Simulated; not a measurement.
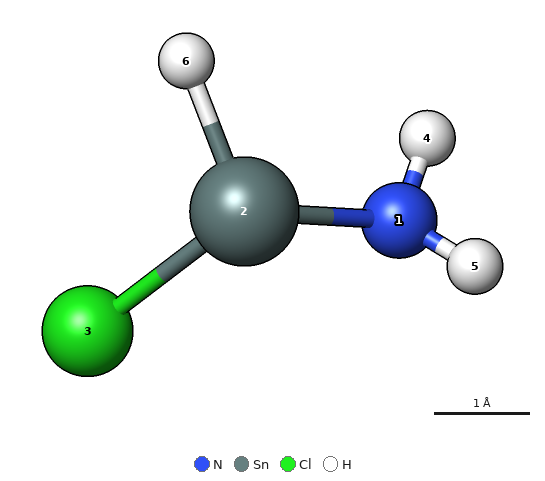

The structure as given in the input (ball-and-stick view, seen at a tilt; atoms are numbered from 1 in the order of the input). Sticks mark near contacts. Bond lengths as drawn: Cl–Sn 2.34 Å, H–N 1.01 Å, H–Sn 1.70 Å and N–Sn 2.00 Å.

Run report: SnNH$_{3}$Cl, geometry relaxation

System: SnNH$_{3}$Cl, multiplicity 2.
Method: B3LYP/def2-SVP, UKS, core potentials def2-SVP.

Figures and captions count atoms from 1; the log counts them from 0 in places.

The input:
```yaml
basis:
  gaussian:
    orbitals: def2-SVP
crystal:
  periodic: [false, false, false]
  atoms:
    - symbol: N
      position_ang: [-0.972800, -0.020100, -0.835200]
    - symbol: Sn
      position_ang: [0.562300, 0.041400, 0.449100]
    - symbol: Cl
      position_ang: [0.846400, -2.133500, 1.251000]
    - symbol: H
      position_ang: [-1.803500, 0.485500, -0.566500]
    - symbol: H
      position_ang: [-0.756400, 0.165200, -1.803000]
    - symbol: H
      position_ang: [0.172800, 0.976800, 1.814600]
magnetization:
  spin_polarized: true
  initial_magnetization: 1
hamiltonian:
  xc: {name: B3LYP}
relax: {}
```

Run on 1 thread of Arm Neoverse V1, 112 GiB of memory available, shared host.

Run as:
```bash
dft run in.yaml --threads 1 --pin off --max-ram 3480MiB --events-out events.jsonl --progress --plain --runs-dir runs
```

Log:
```
The last accepted step is kept in runs//last_step.txt (removed where the run ends without a failure and the disk answers)
Functional definition: B3LYP
  name "B3LYP"
  parameter a0 = 0.2
  parameter ax = 0.72
  parameter ac = 0.81
  exchange = (1 - a0 - ax)*slater_x + ax*b88_x + a0*exact_x
  correlation = (1 - ac)*vwn_rpa_c + ac*lyp_c
868 factors; integrals over basis functions are off by at most 2.9e-4 eV
mean field evaluation 1: about -19882.9199 eV, gradient 4.2e1 eV
mean field evaluation 2: about -19842.2797 eV, gradient 8.5e1 eV
mean field evaluation 4: about -19890.0988 eV, gradient 5.9e0 eV
mean field evaluation 8: about -19890.3178 eV, gradient 4.7e-1 eV
mean field evaluation 16: about -19890.3195 eV, gradient 4.5e-4 eV
mean field -19890.31948070 eV, -730.9557587729 hartree, gradient 3.0e-5 eV, S^2 0.752287; 0 other end points of the search recorded, 0 dependent functions left out
the calculation of the forces begins
reference -19890.31971151 eV, -730.9557672549 hartree; 25, 24 occupied and 48, 49 virtual orbitals, 868 factors
relax step   1: F+E_penalty+E_count = -19890.31948070 eV  Δ(F+E_penalty+E_count) = +0.000e0 eV  max|allowed force component| = 1.055e0 eV/Å  Δτ_max = 0.0000 Å  (31 SCF iters, accepted)
these checks for a lower state are left out or cut short: starts, cluster_reference, orbital_swaps, neighbouring_geometries, increment
868 factors; integrals over basis functions are off by at most 3.4e-4 eV
mean field -19890.46151466 eV, -730.9609784246 hartree, gradient 4.1e-5 eV, S^2 0.754377; 0 other end points of the search recorded, 0 dependent functions left out
[... from here on the field's lines of each further geometry are left out, up to the last ...]
relax step   2: F+E_penalty+E_count = -19890.46151466 eV  Δ(F+E_penalty+E_count) = -1.420e-1 eV  max|allowed force component| = 6.821e-1 eV/Å  Δτ_max = 0.1947 Å  (35 SCF iters, accepted)
relax step   3: F+E_penalty+E_count = -19890.50129706 eV  Δ(F+E_penalty+E_count) = -3.978e-2 eV  max|allowed force component| = 9.079e-1 eV/Å  Δτ_max = 0.1950 Å  (33 SCF iters, accepted)
relax step   4: F+E_penalty+E_count = -19890.56226095 eV  Δ(F+E_penalty+E_count) = -6.096e-2 eV  max|allowed force component| = 2.511e-1 eV/Å  Δτ_max = 0.2000 Å  (32 SCF iters, accepted)
relax step   5: F+E_penalty+E_count = -19890.57829460 eV  Δ(F+E_penalty+E_count) = -1.603e-2 eV  max|allowed force component| = 3.523e-1 eV/Å  Δτ_max = 0.2000 Å  (32 SCF iters, accepted)
relax step   6: F+E_penalty+E_count = -19890.58306998 eV  Δ(F+E_penalty+E_count) = -4.775e-3 eV  max|allowed force component| = 1.816e-1 eV/Å  Δτ_max = 0.1235 Å  (33 SCF iters, accepted)
relax step   7: F+E_penalty+E_count = -19890.59350053 eV  Δ(F+E_penalty+E_count) = -1.043e-2 eV  max|allowed force component| = 1.282e-1 eV/Å  Δτ_max = 0.0832 Å  (36 SCF iters, accepted)
relax step   8: F+E_penalty+E_count = -19890.59521115 eV  Δ(F+E_penalty+E_count) = -1.711e-3 eV  max|allowed force component| = 4.297e-2 eV/Å  Δτ_max = 0.0661 Å  (33 SCF iters, accepted)
relax step   9: F+E_penalty+E_count = -19890.59587591 eV  Δ(F+E_penalty+E_count) = -6.648e-4 eV  max|allowed force component| = 1.617e-2 eV/Å  Δτ_max = 0.0125 Å  (28 SCF iters, accepted)
relax step  10: F+E_penalty+E_count = -19890.59630546 eV  Δ(F+E_penalty+E_count) = -4.295e-4 eV  max|allowed force component| = 7.296e-2 eV/Å  Δτ_max = 0.0339 Å  (33 SCF iters, accepted)
relax step  11: F+E_penalty+E_count = -19890.59648788 eV  Δ(F+E_penalty+E_count) = -1.824e-4 eV  max|allowed force component| = 2.295e-2 eV/Å  Δτ_max = 0.0055 Å  (27 SCF iters, accepted)
relax step  12: F+E_penalty+E_count = -19890.59640286 eV  Δ(F+E_penalty+E_count) = +8.502e-5 eV  max|allowed force component| = 2.833e-2 eV/Å  Δτ_max = 0.0097 Å  (28 SCF iters, rejected (line search))
the calculation of the forces begins
reference -19890.59675934 eV, -730.9659485750 hartree; 25, 24 occupied and 48, 49 virtual orbitals, 868 factors
relax step  13: F+E_penalty+E_count = -19890.59652504 eV  Δ(F+E_penalty+E_count) = -3.716e-5 eV  max|allowed force component| = 1.905e-3 eV/Å  Δτ_max = 0.0047 Å  (26 SCF iters, accepted)
```

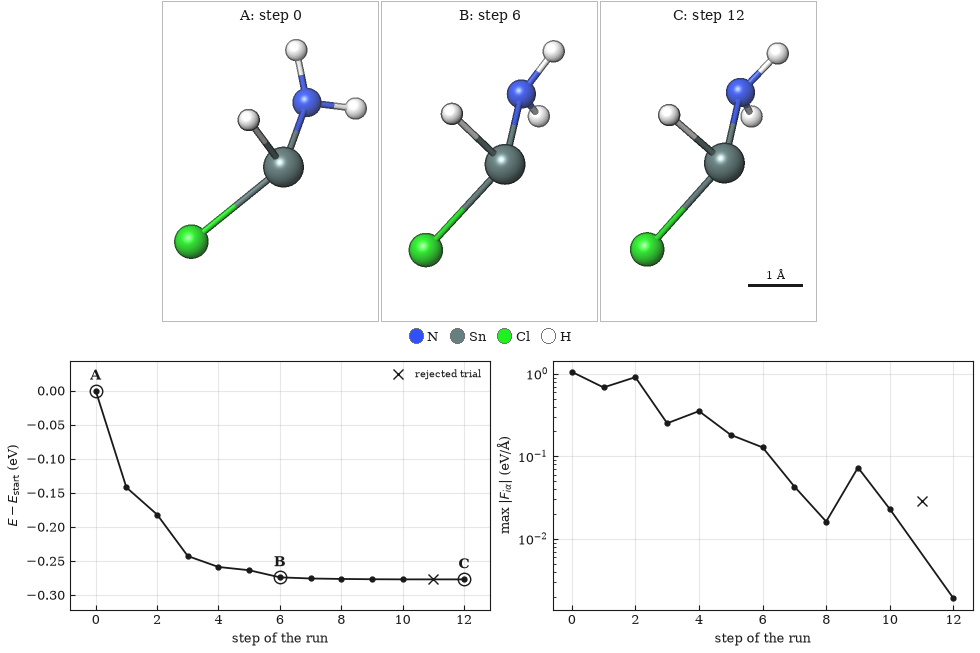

Frames of the relaxation (ball-and-stick view, seen at a tilt) above the curves, on which the letters mark them (the first geometry is step 0 here and step 1 in the log).

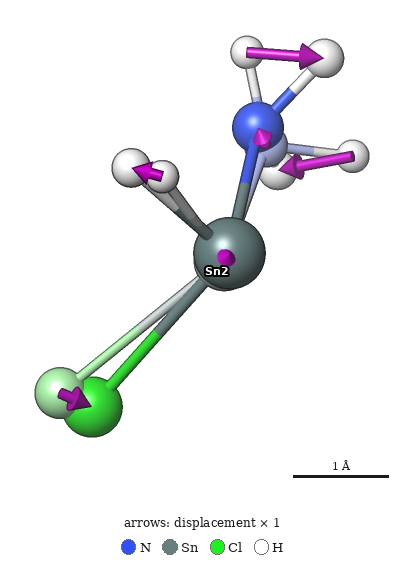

Start (faint) and end (solid) with the displacements as pink arrows, at true length (ball-and-stick view, seen at a tilt). The two geometries are laid on each other by the best rigid fit. H5 moves most after the best rigid fit: 0.87 Å. Largest moves by element: H 0.87 Å, Cl 0.39 Å, N 0.25 Å, Sn 0.20 Å. Among the contacts that change: N1–Sn2 2.002 → 2.083 Å, Sn2–Cl3 2.335 → 2.405 Å, Sn2–H6 1.700 → 1.766 Å, N1–H4 1.009 → 1.022 Å. Among the angles that change: N1–Sn2–H6 110.9° → 103.9°, N1–Sn2–Cl3 106.6° → 100.7°. Over 12 geometry steps the energy falls by 0.277 eV. The largest force component goes from 1.1 to 0.0019 eV/Å. The line search rejected the trial step at point 11 (counted from 0) and went back. (Atoms are counted from 1 in the order of the input.)

```
868 factors; integrals over basis functions are off by at most 3.1e-4 eV
mean field -19890.59652504 eV, -730.9659399646 hartree, gradient 2.2e-5 eV, S^2 0.756775; 1 other end points of the search recorded, 0 dependent functions left out
the calculation of the forces begins
reference -19890.59675934 eV, -730.9659485750 hartree; 25, 24 occupied and 48, 49 virtual orbitals, 868 factors
Total energy: -19890.59675934 eV, -730.9659485750 hartree
Atom 0 at    -1.088126     0.127125    -0.687875 Å, force     0.001119    -0.000532    -0.000472 eV/Å
Atom 1 at     0.579970     0.230535     0.555703 Å, force    -0.001566     0.000473     0.000423 eV/Å
Atom 2 at     1.042873    -2.107821     0.878432 Å, force     0.000016    -0.000154    -0.000989 eV/Å
Atom 3 at    -1.408925     1.016590    -1.076940 Å, force     0.000829    -0.000860    -0.000412 eV/Å
Atom 4 at    -1.003313    -0.541394    -1.456758 Å, force    -0.000502     0.000945     0.001905 eV/Å
Atom 5 at    -0.073679     0.790265     2.097439 Å, force     0.000104     0.000128    -0.000455 eV/Å
Dipole moment:    -0.096601     0.606147    -0.391973 e Å
```

Trajectory as extended XYZ (Å, eV, eV/Å), 13 frames, from step=1 to step=13:
```
6
Properties=species:S:1:pos:R:3:forces:R:3 step=1 energy=-19890.31948
N    -0.9728   -0.0201   -0.8352   -0.5511  -0.3224  -0.2761
Sn    0.5623    0.0414    0.4491    1.0546   0.5730  -0.2217
Cl    0.8464   -2.1335    1.2510    0.1268  -0.8751   0.3198
H    -1.8035    0.4855   -0.5665   -0.3746   0.3523   0.0577
H    -0.7564    0.1652   -1.8030    0.0321  -0.0212  -0.4233
H     0.1728    0.9768    1.8146   -0.2878   0.2936   0.5436
6
Properties=species:S:1:pos:R:3:forces:R:3 step=2 energy=-19890.46151
N    -1.0087    0.0104   -0.8166   -0.3244   0.1560  -0.5311
Sn    0.6209    0.0683    0.4374    0.0636   0.1222   0.3744
Cl    0.9364   -2.1846    1.2420    0.0347   0.0391  -0.0799
H    -1.7712    0.6738   -0.6040    0.4836  -0.1809  -0.2566
H    -0.8065   -0.0013   -1.8325   -0.2756  -0.0040   0.6821
H     0.0779    0.9486    1.8837    0.0181  -0.1324  -0.1888
6
Properties=species:S:1:pos:R:3:forces:R:3 step=3 energy=-19890.50130
N    -1.0366    0.0209   -0.7764   -0.5006   0.5674  -0.6020
Sn    0.6156    0.0904    0.4693    0.0574  -0.0023   0.1058
Cl    1.0038   -2.1886    1.1708   -0.0003   0.0849  -0.0621
H    -1.6870    0.8382   -0.6666    0.7757  -0.8143  -0.3377
H    -0.8485   -0.1623   -1.7864   -0.3145   0.2228   0.9079
H     0.0016    0.9167    1.8993   -0.0178  -0.0585  -0.0119
6
Properties=species:S:1:pos:R:3:forces:R:3 step=4 energy=-19890.56226
N    -1.0668    0.0357   -0.7433   -0.0777   0.1990  -0.1148
Sn    0.6087    0.1429    0.4774    0.0842  -0.1378   0.1013
Cl    1.0339   -2.1434    1.1028    0.0400   0.0085  -0.0656
H    -1.5525    0.9423   -0.7717    0.0707  -0.2511  -0.1867
H    -0.9255   -0.3022   -1.7029   -0.0902   0.1124   0.2332
H    -0.0490    0.8400    1.9477   -0.0269   0.0689   0.0327
6
Properties=species:S:1:pos:R:3:forces:R:3 step=5 energy=-19890.57829
N    -1.0648    0.1119   -0.7141   -0.1942  -0.0801  -0.3523
Sn    0.5950    0.1544    0.5396    0.0333   0.2219  -0.1282
Cl    1.0744   -2.1516    1.0044   -0.0522  -0.0719  -0.0176
H    -1.5214    0.9983   -0.9612    0.2076  -0.0911   0.1936
H    -0.9774   -0.4253   -1.5851    0.0478   0.0324   0.2441
H    -0.0571    0.8276    2.0264   -0.0423  -0.0112   0.0605
6
Properties=species:S:1:pos:R:3:forces:R:3 step=6 energy=-19890.58307
N    -1.0687    0.1231   -0.6759    0.1105  -0.1224  -0.0519
Sn    0.6302    0.2030    0.5357   -0.1510  -0.0559  -0.0857
Cl    1.0649   -2.1335    0.9338   -0.0026   0.0396  -0.0233
H    -1.4321    1.0216   -0.9948   -0.0217   0.1120  -0.0012
H    -1.0143   -0.4931   -1.4888    0.0054  -0.0421  -0.0195
H    -0.1312    0.7942    2.0000    0.0594   0.0688   0.1816
6
Properties=species:S:1:pos:R:3:forces:R:3 step=7 energy=-19890.59350
N    -1.0743    0.0971   -0.6968   -0.0211   0.0307  -0.1179
Sn    0.5962    0.2039    0.5431   -0.0283  -0.0299  -0.0293
Cl    1.0391   -2.1294    0.9308    0.0111   0.0122   0.0030
H    -1.4596    1.0018   -0.9831    0.0248  -0.0511   0.0090
H    -0.9781   -0.4817   -1.5373    0.0111   0.0481   0.1282
H    -0.0745    0.8236    2.0533    0.0024  -0.0101   0.0071
6
Properties=species:S:1:pos:R:3:forces:R:3 step=8 energy=-19890.59521
N    -1.0874    0.1172   -0.6935   -0.0330  -0.0089  -0.0254
Sn    0.5806    0.2052    0.5456    0.0421   0.0430   0.0364
Cl    1.0634   -2.1215    0.9173   -0.0221  -0.0034  -0.0092
H    -1.4223    1.0216   -1.0339   -0.0019  -0.0119  -0.0013
H    -1.0053   -0.5105   -1.4960    0.0062  -0.0046   0.0048
H    -0.0803    0.8033    2.0704    0.0087  -0.0142  -0.0052
6
Properties=species:S:1:pos:R:3:forces:R:3 step=9 energy=-19890.59588
N    -1.0857    0.1177   -0.6936    0.0025  -0.0060   0.0144
Sn    0.5841    0.2129    0.5486   -0.0053   0.0162   0.0011
Cl    1.0542   -2.1185    0.9094   -0.0108   0.0013  -0.0069
H    -1.4247    1.0178   -1.0402   -0.0025   0.0065  -0.0060
H    -1.0021   -0.5157   -1.4913    0.0106  -0.0096   0.0029
H    -0.0769    0.8011    2.0771    0.0055  -0.0084  -0.0056
6
Properties=species:S:1:pos:R:3:forces:R:3 step=10 energy=-19890.59630
N    -1.0870    0.1243   -0.6887   -0.0042   0.0232  -0.0617
Sn    0.5828    0.2272    0.5550   -0.0229   0.0010  -0.0090
Cl    1.0443   -2.1107    0.8839   -0.0004   0.0015   0.0001
H    -1.4134    1.0181   -1.0680    0.0264  -0.0730   0.0208
H    -1.0026   -0.5376   -1.4654   -0.0039   0.0521   0.0552
H    -0.0753    0.7941    2.0931    0.0050  -0.0049  -0.0054
6
Properties=species:S:1:pos:R:3:forces:R:3 step=11 energy=-19890.59649
N    -1.0877    0.1256   -0.6882    0.0021   0.0100  -0.0159
Sn    0.5812    0.2290    0.5555   -0.0122   0.0007  -0.0046
Cl    1.0434   -2.1092    0.8807    0.0001   0.0001   0.0001
H    -1.4107    1.0169   -1.0726    0.0079  -0.0229   0.0060
H    -1.0029   -0.5394   -1.4608   -0.0003   0.0148   0.0176
H    -0.0745    0.7923    2.0955    0.0024  -0.0027  -0.0031
6
Properties=species:S:1:pos:R:3:forces:R:3 step=12 energy=-19890.59640 accepted=F
N    -1.0889    0.1305   -0.6870    0.0072  -0.0283   0.0033
Sn    0.5797    0.2290    0.5556    0.0012   0.0269   0.0053
Cl    1.0438   -2.1086    0.8776   -0.0041  -0.0073  -0.0025
H    -1.4105    1.0172   -1.0810    0.0077   0.0086   0.0009
H    -1.0010   -0.5421   -1.4517   -0.0139  -0.0001  -0.0128
H    -0.0741    0.7893    2.0965    0.0019   0.0003   0.0059
6
Properties=species:S:1:pos:R:3:forces:R:3 step=13 energy=-19890.59653
N    -1.0881    0.1271   -0.6879    0.0011  -0.0005  -0.0005
Sn    0.5800    0.2305    0.5557   -0.0016   0.0005   0.0004
Cl    1.0429   -2.1078    0.8784    0.0000  -0.0002  -0.0010
H    -1.4089    1.0166   -1.0769    0.0008  -0.0009  -0.0004
H    -1.0033   -0.5414   -1.4568   -0.0005   0.0009   0.0019
H    -0.0737    0.7903    2.0974    0.0001   0.0001  -0.0005
```

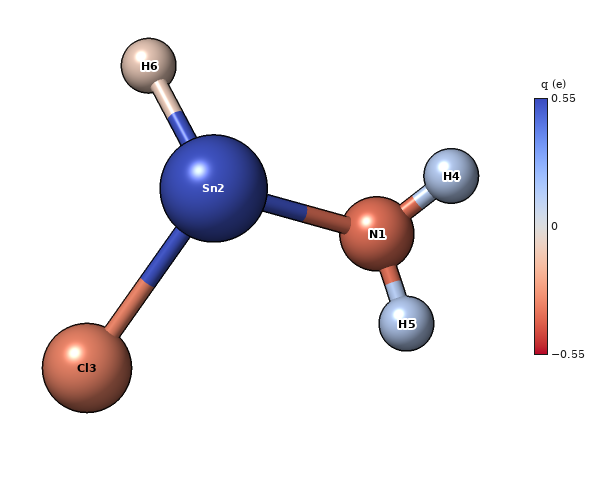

Mulliken charges, as the colour of each atom (ball-and-stick view, seen on its broad side; atoms are numbered from 1 in the order of the input). By element: N −0.37, Sn +0.53, Cl −0.32 and H −0.09 to +0.13 e.

Key numbers:

| quantity | value |
| --- | --- |
| outcome | converged |
| total energy | −730.965949 hartree |
| basis functions | 73 |
| largest force | 0.002 eV/Å |
| ⟨S²⟩ | 0.757 |
| SCF solution under orbital rotations | stable |
| dipole moment | 3.50 D |
| wall time | 78 s |
| peak memory | 0.2 GiB |
